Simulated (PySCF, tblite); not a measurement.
# C6H8Ge, a complex of two parts: infrared bands, interaction energy and NMR shifts

What infrared bands, interaction energy and NMR shifts should one expect for `[GeH2]` with `c1ccccc1`?

Computed with tblite 0.8.0 and PySCF 2.14.0; each step states its level. No surroundings beyond the atoms listed, unless a continuum is named. Atoms count from 0, parts from 1.

## (1) Starting point

15 atoms, charge 0, multiplicity 1; geometry: rigid parts in contact. Parts: 1 = atoms 0–2, `[GeH2]`, charge 0; 2 = atoms 3–14, `c1ccccc1`, charge 0.

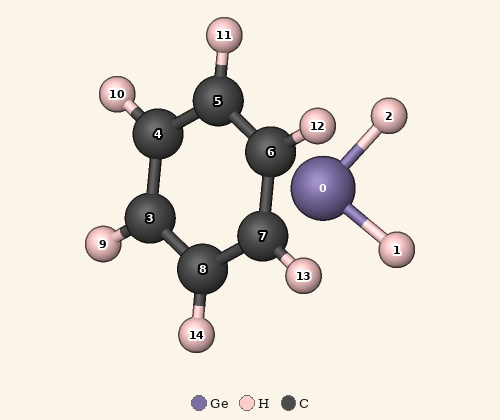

The starting geometry (germanium purple, hydrogen pink, carbon dark grey), atoms numbered.

## (2) Search for minima with GFN2-xTB

Job settings and geometry (Å):

```
{"job": {"kind": "dock", "xc": "GFN2-xTB", "basis": "xTB"}, "charge": 0, "multiplicity": 1, "parts": [{"atoms": "0-2", "charge": 0, "multiplicity": 1}, {"atoms": "3-14", "charge": 0, "multiplicity": 1}]}
Ge    -0.001491     0.780918    -0.007891
H     -1.100339    -0.392045     0.003078
H      1.101831    -0.388873     0.004813
C     -0.436278     3.340666     1.651475
C      0.912190     3.090965     1.842310
C      1.318576     1.925154     2.469049
C      0.376565     1.007949     2.903216
C     -0.971944     1.257589     2.712743
C     -1.378215     2.423508     2.086064
H     -0.753545     4.251221     1.163787
H      1.647453     3.806261     1.503066
H      2.370774     1.731079     2.619358
H      0.694339     0.097788     3.391065
H     -1.707235     0.542690     3.052978
H     -2.430560     2.617680     1.937315
```

With the program's defaults for keys left out, this is: GFN2-xTB search for minima from random contacts, gas phase.

Command:

```
$ OMP_NUM_THREADS=1 python cluster_run.py task.json out
```

This one command runs all jobs of the session in turn.

The log of the run:

```text
step      E/eV     max force
  0    -511.76952    0.647
  1    -511.77952    0.606
  2    -511.81964    0.482
  3    -511.83334    0.496
  4    -511.84472    0.471
  5    -511.85680    0.358
  6    -511.86729    0.216
  7    -511.87240    0.128
  8    -511.87408    0.085
  9    -511.87505    0.087
 10    -511.87602    0.077
 11    -511.87682    0.062
 12    -511.87734    0.058
 13    -511.87780    0.056
 14    -511.87848    0.069
 15    -511.87942    0.088
 16    -511.88043    0.080
 17    -511.88132    0.068
 18    -511.88221    0.080
 19    -511.88350    0.098
 20    -511.88544    0.144
 21    -511.88823    0.184
 22    -511.89225    0.191
 23    -511.89793    0.239
 24    -511.90501    0.302
 25    -511.91151    0.246
 26    -511.91502    0.124
 27    -511.91628    0.074
 28    -511.91694    0.067
 29    -511.91766    0.063
 30    -511.91853    0.066
 31    -511.91928    0.057
 32    -511.91974    0.057
 33    -511.92006    0.058
 34    -511.92056    0.059
 35    -511.92159    0.087
 36    -511.92317    0.090
 37    -511.92481    0.082
 38    -511.92603    0.092
 39    -511.92691    0.088
 40    -511.92770    0.089
 41    -511.92860    0.078
 42    -511.92925    0.054
 43    -511.92957    0.035
 44    -511.92972    0.027
 45    -511.92981    0.024
 46    -511.92986    0.014

distinct minima (kcal/mol above the lowest): 0.00 0.51 3.77
binding energy -7.927 kcal/mol
```

Relaxation path: (not every step is listed)

| step | energy from step 0 (eV) | largest force (eV/Å) |
| --- | --- | --- |
| 0 | 0.0000 | 0.6466 |
| 1 | -0.0100 | 0.6066 |
| 2 | -0.0501 | 0.4815 |
| 3 | -0.0638 | 0.4964 |
| 4 | -0.0752 | 0.4706 |
| 5 | -0.0873 | 0.3582 |
| 6 | -0.0978 | 0.2154 |
| 7 | -0.1029 | 0.1277 |
| 8 | -0.1046 | 0.0844 |
| 11 | -0.1073 | 0.0621 |
| 14 | -0.1090 | 0.0692 |
| 17 | -0.1118 | 0.0678 |
| 20 | -0.1159 | 0.1447 |
| 23 | -0.1284 | 0.2393 |
| 26 | -0.1455 | 0.1231 |
| 29 | -0.1481 | 0.0630 |
| 32 | -0.1502 | 0.0573 |
| 35 | -0.1521 | 0.0868 |
| 38 | -0.1565 | 0.0914 |
| 41 | -0.1591 | 0.0777 |
| 42 | -0.1597 | 0.0544 |
| 43 | -0.1601 | 0.0354 |
| 44 | -0.1602 | 0.0275 |
| 45 | -0.1603 | 0.0238 |
| 46 | -0.1603 | 0.0136 |

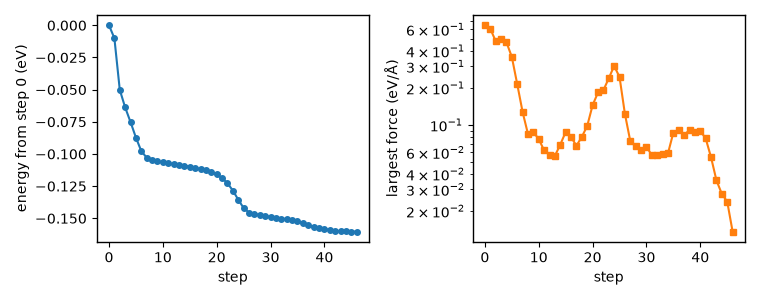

Energy and largest force along the relaxation.

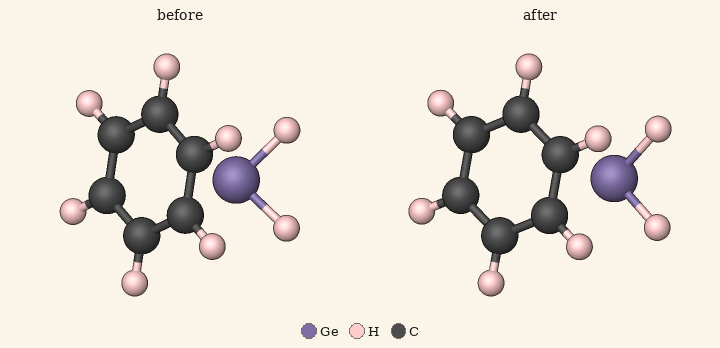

Before and after, at one scale.

Distances of close pairs at the start and the end, largest changes first:

| bond | before (Å) | after (Å) | change (Å) |
| --- | --- | --- | --- |
| Ge0–H1 | 1.607 | 1.624 | +0.017 |
| Ge0–H2 | 1.608 | 1.625 | +0.017 |
| C6–C7 | 1.385 | 1.389 | +0.004 |
| C5–C6 | 1.385 | 1.389 | +0.004 |
| C7–C8 | 1.385 | 1.388 | +0.003 |
| C3–C4 | 1.385 | 1.387 | +0.002 |
| C6–H12 | 1.080 | 1.079 | -0.001 |
| C7–H13 | 1.081 | 1.080 | -0.001 |

Contacts between the parts in the structure taken on (a selection, picked against the atoms' radii; other short pairs can be missing):

| atoms | distance (Å) | kind (by distance and angle) | angle (°) |
| --- | --- | --- | --- |
| Ge0···C6 | 2.81 | inside the van der Waals sum | – |

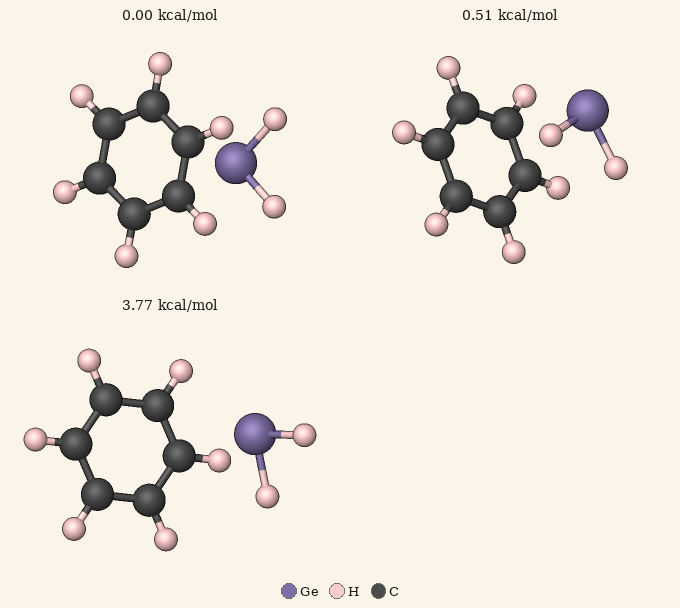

The minima found from 4 starts, with xTB energies counted from the lowest.

## (3) Harmonic vibrations: GFN2-xTB

Job settings and geometry (Å):

```
{"job": {"kind": "ir", "xc": "GFN2-xTB", "basis": "xTB"}, "charge": 0, "multiplicity": 1, "parts": [{"atoms": "0-2", "charge": 0, "multiplicity": 1}, {"atoms": "3-14", "charge": 0, "multiplicity": 1}]}
Ge     0.028173     0.435830    -0.087200
H     -1.110381    -0.660278     0.288259
H      1.094266    -0.695374     0.385886
C     -0.445641     3.501864     1.800165
C      0.907042     3.229391     1.937874
C      1.322803     1.977663     2.357717
C      0.385369     0.991859     2.638360
C     -0.969265     1.265211     2.498267
C     -1.382761     2.522598     2.080888
H     -0.769072     4.482365     1.482243
H      1.636657     3.998093     1.728463
H      2.375308     1.769749     2.485517
H      0.705899     0.026541     2.999554
H     -1.698658     0.508152     2.744617
H     -2.437620     2.738886     1.991815
```

Method: GFN2-xTB harmonic vibrations, gas phase.

The log of the run:

```text
mode    cm-1     km/mol
  1     -31.3     11.64
  2      66.9      1.18
  3      78.9     11.72
  4     111.7     12.07
  5     336.4      0.04
  6     359.1     11.90
  7     396.6     55.27
  8     401.0     58.88
  9     574.8      0.04
 10     575.8      0.16
 11     651.7      0.18
 12     691.7     48.82
 13     871.8      0.08
 14     872.1      1.21
 15     917.9      0.15
 16     921.4      0.08
 17     932.2      0.05
 18     950.4    238.24
 19     954.5      0.26
 20    1057.3      2.86
 21    1082.1      0.24
 22    1082.4      0.64
 23    1169.1      0.14
 24    1190.3      0.22
 25    1191.4      0.20
 26    1296.7      0.00
 27    1325.2      0.87
 28    1432.1   1314.52
 29    1449.3      3.08
 30    1449.5      1.08
 31    1511.8   1124.19
 32    1585.3      0.06
 33    1588.9      0.60
 34    3071.9      1.14
 35    3074.8      0.98
 36    3077.6      3.55
 37    3086.6     61.32
 38    3089.0     65.32
 39    3094.9      1.65
```

The strongest bands and the atoms that carry them:

| cm⁻¹ | km/mol | atoms |
| --- | --- | --- |
| 401 | 58.9 | H2 70 % |
| 950 | 238.2 | H1 49 %, H2 49 % |
| 1432 | 1314.5 | H2 51 %, H1 48 % |
| 1512 | 1124.2 | H1 51 %, H2 48 % |
| 3087 | 61.3 | H14 24 %, H11 23 %, H13 22 %, H10 14 % |
| 3089 | 65.3 | H9 35 %, H10 24 %, H12 22 % |

Strongest bands of the parts alone (cm⁻¹, km/mol): part 1: 952 (271), 1534 (1231), 1604 (1184); part 2: 693 (33), 3084 (128), 3084 (128). Tight-binding stretches of bonds to Ge, As and heavier atoms can be hundreds of cm⁻¹ off.

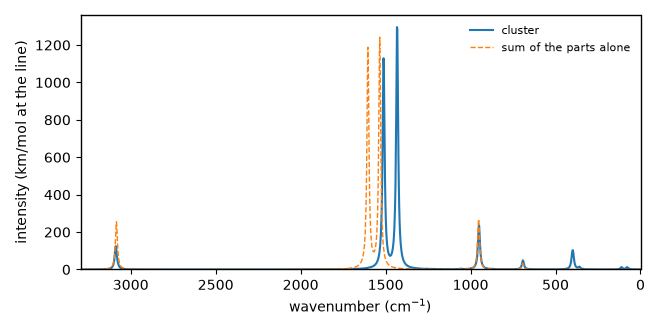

Infrared spectrum, unscaled, lines 14 cm⁻¹ wide, with the parts alone dashed.

On forming the cluster at 298.15 K and 1 atm (harmonic, kcal/mol): zero-point energy +0.96, all enthalpy terms beyond the electronic energy +0.46, −TΔS +9.11. 1 imaginary mode is left out of these sums, so they are rough.

## (4) Interaction energy: PBE0-D3(BJ)/def2-SVPD

Settings changed since step 3:

```diff
@@ -1,2 +1,2 @@
-{"job": {"kind": "ir", "xc": "GFN2-xTB", "basis": "xTB"}, "charge": 0, "multiplicity": 1, "parts": [{"atoms": "0-2", "charge": 0, "multiplicity": 1}, {"atoms": "3-14", "charge": 0, "multiplicity": 1}]}
+{"job": {"kind": "inter", "xc": "PBE0", "basis": "def2-SVPD", "disp": "d3bj", "pairs": false}, "charge": 0, "multiplicity": 1, "parts": [{"atoms": "0-2", "charge": 0, "multiplicity": 1}, {"atoms": "3-14", "charge": 0, "multiplicity": 1}]}
 Ge     0.028173     0.435830    -0.087200
```

With the program's defaults for keys left out, this is: PBE0-D3(BJ)/def2-SVPD interaction energy, counterpoise and uncorrected, gas phase.

The log of the run:

```text
part 1, own basis, geometry of the cluster
coarse grid: 12360 points
cycle   1  E = -2077.6005613683  dE = -7.995e-01  |g| = 3.059e-01  |ddm| = 1.441e+00
cycle   2  E = -2077.6014451947  dE = -8.838e-04  |g| = 3.226e-01  |ddm| = 6.041e-01
cycle   3  E = -2077.6134831193  dE = -1.204e-02  |g| = 7.993e-03  |ddm| = 2.450e-01
cycle   4  E = -2077.6135008911  dE = -1.777e-05  |g| = 3.212e-03  |ddm| = 1.922e-02
cycle   5  E = -2077.6135061128  dE = -5.222e-06  |g| = 2.784e-04  |ddm| = 5.971e-03
final grid: 23784 points
cycle   6  E = -2077.6134870465  dE = -2.799e-08  |g| = 1.607e-04  |ddm| = 1.043e-03
cycle   7  E = -2077.6134870534  dE = -6.878e-09  |g| = 1.069e-04  |ddm| = 4.644e-04
cycle   8  E = -2077.6134870595  dE = -6.099e-09  |g| = 1.319e-05  |ddm| = 1.882e-04
cycle   9  E = -2077.6134870595  dE = -3.183e-11  |g| = 1.854e-06  |ddm| = 1.331e-05
converged SCF energy = -2077.6134870595

part 2, own basis, geometry of the cluster
coarse grid: 10240 points
cycle   1  E = -231.7433392752  dE =  9.345e-01  |g| = 3.142e-01  |ddm| = 2.603e+01
cycle   2  E = -231.7414256603  dE =  1.914e-03  |g| = 3.399e-01  |ddm| = 5.210e+00
cycle   3  E = -231.7731046193  dE = -3.168e-02  |g| = 1.932e-02  |ddm| = 2.398e+00
cycle   4  E = -231.7731820527  dE = -7.743e-05  |g| = 5.697e-03  |ddm| = 2.119e-01
cycle   5  E = -231.7731874051  dE = -5.352e-06  |g| = 3.261e-03  |ddm| = 3.247e-02
cycle   6  E = -231.7731905464  dE = -3.141e-06  |g| = 1.301e-04  |ddm| = 8.954e-03
final grid: 99480 points
cycle   7  E = -231.8082767849  dE = -2.284e-05  |g| = 6.386e-03  |ddm| = 2.114e-01
cycle   8  E = -231.8082750637  dE =  1.721e-06  |g| = 6.989e-03  |ddm| = 1.023e-01
cycle   9  E = -231.8082884198  dE = -1.336e-05  |g| = 3.200e-04  |ddm| = 5.002e-02
cycle  10  E = -231.8082884404  dE = -2.060e-08  |g| = 1.139e-04  |ddm| = 2.311e-03
cycle  11  E = -231.8082884436  dE = -3.174e-09  |g| = 4.651e-05  |ddm| = 4.507e-04
cycle  12  E = -231.8082884442  dE = -6.230e-10  |g| = 7.129e-06  |ddm| = 1.584e-04
converged SCF energy = -231.8082884442

part 1, own basis, relaxed alone
coarse grid: 12360 points
cycle   1  E = -2077.6014829472  dE = -7.903e-01  |g| = 3.048e-01  |ddm| = 1.449e+00
cycle   2  E = -2077.6024906252  dE = -1.008e-03  |g| = 3.198e-01  |ddm| = 5.902e-01
cycle   3  E = -2077.6139747150  dE = -1.148e-02  |g| = 7.965e-03  |ddm| = 2.376e-01
cycle   4  E = -2077.6139922542  dE = -1.754e-05  |g| = 3.080e-03  |ddm| = 1.899e-02
cycle   5  E = -2077.6139969765  dE = -4.722e-06  |g| = 2.696e-04  |ddm| = 5.689e-03
final grid: 23784 points
cycle   6  E = -2077.6139634861  dE = -2.661e-08  |g| = 1.466e-04  |ddm| = 1.034e-03
cycle   7  E = -2077.6139634920  dE = -5.955e-09  |g| = 9.571e-05  |ddm| = 4.153e-04
cycle   8  E = -2077.6139634969  dE = -4.864e-09  |g| = 1.282e-05  |ddm| = 1.686e-04
cycle   9  E = -2077.6139634969  dE = -1.728e-11  |g| = 1.730e-06  |ddm| = 1.225e-05
converged SCF energy = -2077.6139634969

part 2, own basis, relaxed alone
coarse grid: 10240 points
cycle   1  E = -231.7429738260  dE =  9.515e-01  |g| = 3.172e-01  |ddm| = 2.642e+01
cycle   2  E = -231.7408289128  dE =  2.145e-03  |g| = 3.439e-01  |ddm| = 5.437e+00
cycle   3  E = -231.7732370109  dE = -3.241e-02  |g| = 1.937e-02  |ddm| = 2.495e+00
cycle   4  E = -231.7733167968  dE = -7.979e-05  |g| = 4.951e-03  |ddm| = 2.174e-01
cycle   5  E = -231.7733229096  dE = -6.113e-06  |g| = 1.376e-04  |ddm| = 2.984e-02
final grid: 99480 points
cycle   6  E = -231.8082005214  dE = -2.832e-05  |g| = 6.246e-03  |ddm| = 2.809e-01
cycle   7  E = -231.8081989828  dE =  1.539e-06  |g| = 6.801e-03  |ddm| = 1.049e-01
cycle   8  E = -231.8082116344  dE = -1.265e-05  |g| = 3.318e-04  |ddm| = 5.046e-02
cycle   9  E = -231.8082116570  dE = -2.255e-08  |g| = 1.079e-04  |ddm| = 2.376e-03
cycle  10  E = -231.8082116595  dE = -2.501e-09  |g| = 5.446e-05  |ddm| = 4.664e-04
cycle  11  E = -231.8082116603  dE = -8.449e-10  |g| = 9.521e-06  |ddm| = 1.843e-04
converged SCF energy = -231.8082116603

cluster
final grid: 123264 points
cycle   1  E = -2309.4332595616  dE = -1.973e-02  |g| = 7.491e-02  |ddm| = 2.878e+00
cycle   2  E = -2309.4327482517  dE =  5.113e-04  |g| = 9.091e-02  |ddm| = 7.484e-01
cycle   3  E = -2309.4350583262  dE = -2.310e-03  |g| = 2.308e-02  |ddm| = 3.609e-01
cycle   4  E = -2309.4352112781  dE = -1.530e-04  |g| = 4.690e-03  |ddm| = 7.655e-02
cycle   5  E = -2309.4352185175  dE = -7.239e-06  |g| = 1.664e-03  |ddm| = 2.529e-02
cycle   6  E = -2309.4352192013  dE = -6.838e-07  |g| = 3.977e-04  |ddm| = 6.832e-03
cycle   7  E = -2309.4352192379  dE = -3.661e-08  |g| = 7.763e-05  |ddm| = 1.742e-03
cycle   8  E = -2309.4352192399  dE = -1.968e-09  |g| = 3.974e-05  |ddm| = 5.340e-04
cycle   9  E = -2309.4352192402  dE = -3.574e-10  |g| = 1.107e-05  |ddm| = 1.462e-04
converged SCF energy = -2309.4352192402

part 1 in the basis of the cluster
final grid: 123264 points
cycle   1  E = -2077.6142888382  dE = -8.162e-04  |g| = 1.939e-03  |ddm| = 1.057e+00
cycle   2  E = -2077.6142903452  dE = -1.507e-06  |g| = 1.322e-03  |ddm| = 4.567e-02
cycle   3  E = -2077.6142904879  dE = -1.427e-07  |g| = 3.412e-04  |ddm| = 3.163e-03
cycle   4  E = -2077.6142905014  dE = -1.354e-08  |g| = 2.655e-05  |ddm| = 1.684e-03
cycle   5  E = -2077.6142905017  dE = -2.428e-10  |g| = 5.541e-06  |ddm| = 9.764e-05
converged SCF energy = -2077.6142905017

part 2 in the basis of the cluster
final grid: 123264 points
cycle   1  E = -231.8096275259  dE = -1.334e-03  |g| = 3.279e-03  |ddm| = 2.378e+00
cycle   2  E = -231.8096334131  dE = -5.887e-06  |g| = 1.273e-03  |ddm| = 1.134e-01
cycle   3  E = -231.8096335642  dE = -1.512e-07  |g| = 1.017e-03  |ddm| = 1.454e-02
cycle   4  E = -231.8096338217  dE = -2.575e-07  |g| = 3.734e-04  |ddm| = 4.304e-03
cycle   5  E = -231.8096338613  dE = -3.956e-08  |g| = 5.459e-05  |ddm| = 1.300e-03
cycle   6  E = -231.8096338621  dE = -8.455e-10  |g| = 9.190e-06  |ddm| = 4.009e-04
converged SCF energy = -231.8096338621

Interaction energy (kcal/mol)
  counterpoise      -10.576
  uncorrected       -11.930
  dispersion part    -3.488
  deformation         0.252
  binding           -10.323

Decomposition of the uncorrected value (kcal/mol)
  electrostatic     -14.337
  Pauli              19.507
  orbital           -13.612
  dispersion         -3.488

Charge of each part in the cluster: -0.097 0.097
```

Wall time 94 s (1 thread of Arm Neoverse N1, shared host); peak memory 0.67 GiB.

Contacts at this geometry (a selection, picked against the atoms' radii; other short pairs can be missing):

| atoms | distance (Å) | kind (by distance and angle) | angle (°) |
| --- | --- | --- | --- |
| Ge0···C6 | 2.81 | inside the van der Waals sum | – |

The decomposition goes in steps from the parts' own densities: electrostatics between them unchanged, then the rise on making their orbitals orthogonal (called Pauli here; it holds the exchange-correlation between the parts too, so it can be small or negative at long range), then orbital relaxation, then the dispersion term. Charges of the parts share the cluster's density out in proportion to the parts' own densities.

The SCF energies in the log hold no dispersion term; the tabulated energies do.

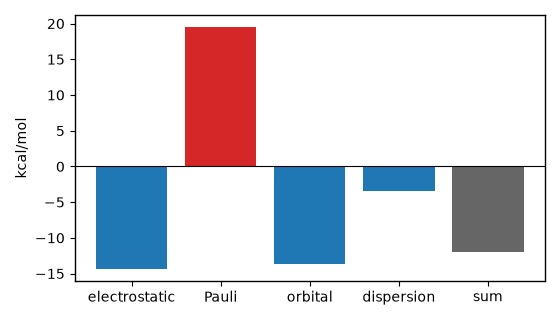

The terms of the uncorrected interaction energy.

The parts:

| part | SMILES | deformation (kcal/mol) | HOMO alone (eV) | charge in the cluster (e) |
| --- | --- | --- | --- | --- |
| 1 | [GeH2] | 0.30 | -7.02 | -0.097 |
| 2 | c1ccccc1 | -0.05 | -7.36 | 0.097 |

A deformation below zero shows that the part was relaxed at another level.

[end of part 1 of 4]
